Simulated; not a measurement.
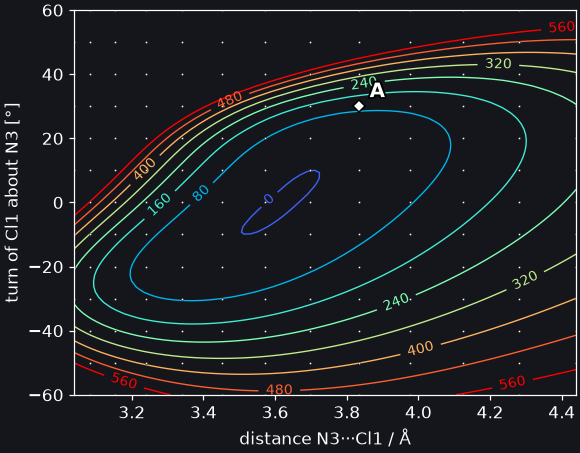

The pair Cl···N₂, charge −1. The turn is about an axis along (−0.56, 0.83, −0.00) in the frame of the relaxed pair, normal to the line between the partners. The first coordinate is: distance N3···Cl1; the second: turn of Cl1 about N3. Grid: 13 × 13 points. All energies are given in cm⁻¹ relative to the lowest grid point. These are results of an electronic-structure code, RKS PBE0-D4/def2-TZVPD, not measurements.

In the figure: contour lines labelled in cm⁻¹ (none above 560), dots at the grid points, the point A. Between grid points the surface is interpolated.

Which way does the force act at A, and how strong is it?

A, at distance N3···Cl1 = 3.834 Å, turn of Cl1 about N3 = 30°, is not a stationary point. The computed force is 159 cm⁻¹ for each Å towards larger values of distance N3···Cl1 and 14 cm⁻¹ for each degree towards smaller values of turn of Cl1 about N3.

Time and hardware: the run behind this (3 atoms in its input) took 14 min (wall time) on one thread of Intel Xeon at 2.5 GHz (Skylake/Cascade Lake). The host was shared, so the time is rough. The program was a development build.
